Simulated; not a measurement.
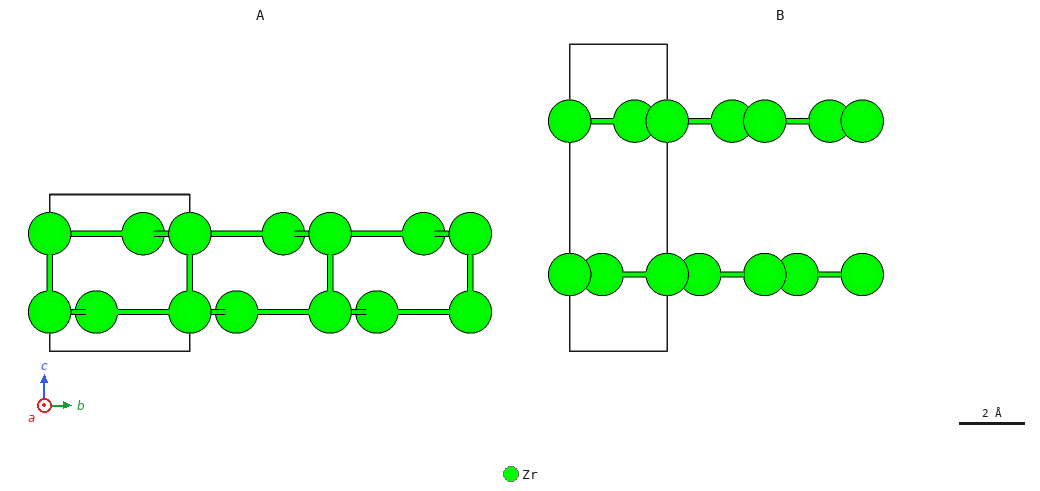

Two geometries of crystalline Zr (built on the graphite_194 type) (coarse preliminary run), drawn at one scale. One is the start of a relaxation, the other its converged end. Style: ball-and-stick. Shown: the cell of the calculation, repeated 1 × 3 × 1 with one cell outlined, along the a axis.

Method: DFT PBE, scalar-relativistic, plane waves, PAW. Settings: plane-wave cutoff 420 eV; k-point mesh 6 × 6 × 2; occupations gaussian; smearing width 0.1 eV; no spin polarisation; cell and atoms relaxed; force threshold 0.04 eV/Å; at most 70 steps.

> Which of the two is the end point?

Structure A is the relaxed one. Case: graphite type (P6_3/mmc, No. 194). No atom moves by more than 0.005 Å relative to the cell. The volume changes by +5.6 %, with a = b 3.502 → 5.035 Å (+43.8 %), c 9.539 → 4.872 Å (−48.9 %). Some distances before and after: Zr–Zr 4.769 → 2.436 Å, Zr–Zr 2.022 → 2.907 Å. New bonds form: Zr–Zr (4.77 → 2.44 Å). The space group stays P6_3/mmc (No. 194). After 17 accepted moves (19 points after the start) the energy has fallen by 5300 meV per atom. All forces vanish by symmetry, so only the cell relaxes. Pressure: 71.54 GPa at the start and −0.04 GPa at the end. At 2 points the geometry stayed and the basis and grid were re-selected for the new cell (energy shift of 139 meV per atom at most each time). The run took roughly 50 core-seconds on a shared host.
